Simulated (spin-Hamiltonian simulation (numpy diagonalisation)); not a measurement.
# Zeeman diagram of Eu²⁺

Levels of a spin Hamiltonian for Eu²⁺ with the field along z. Spin S = 7/2; g = 1.9938; D = 1130 MHz.

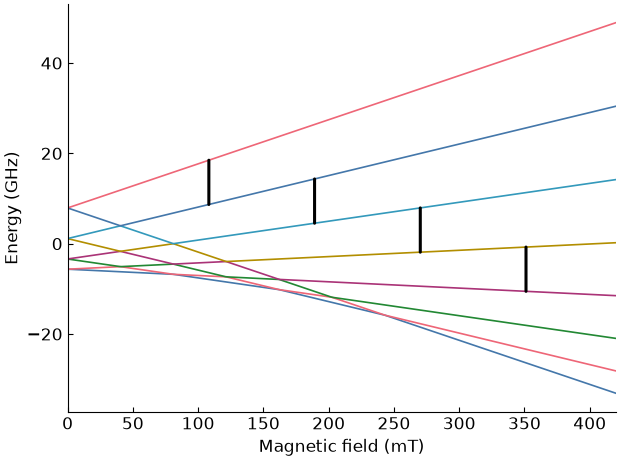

The diagram has 8 levels: 2S + 1 = 8 for the electron spin; the nucleus is left out. At zero field they fall into four groups between 0 and 13600 MHz above the lowest. The splitting is the zero-field splitting of the electron spin. Short strokes mark the allowed transitions at 9.8 GHz: 108.2 mT, 189.2 mT, 270.2 mT and 351.2 mT. Several levels cross or nearly cross as the Zeeman energy overtakes the zero-field splitting.

Values given without a source come from calculations.
